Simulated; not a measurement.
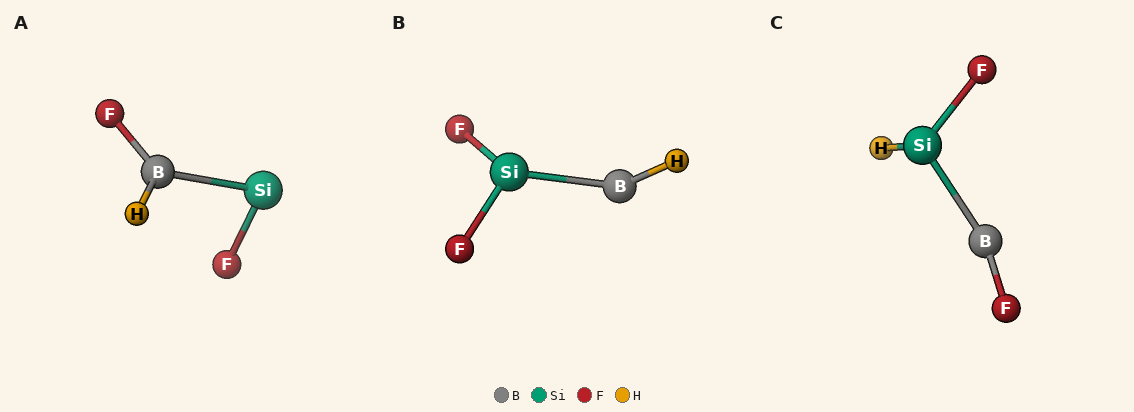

3 stationary structures of one formula. Geometries: PBE-D4/def2-SVP. Electronic energies: PBE-D4/def2-SVP, without zero-point energy. No frequency run is at hand to confirm each as a minimum.

**Rank them by energy, lowest first.**

A is lowest (C1); C lies 0.361 eV above it (C1), B lies 1.204 eV above it (Cs).

Cost: 3 timed runs behind this (inputs of 5 atoms) needed 6.5 to 26 s of wall time each, on 2 threads of Intel Xeon Platinum 8488C. The hosts were shared, so the times are rough. The program was a development build.
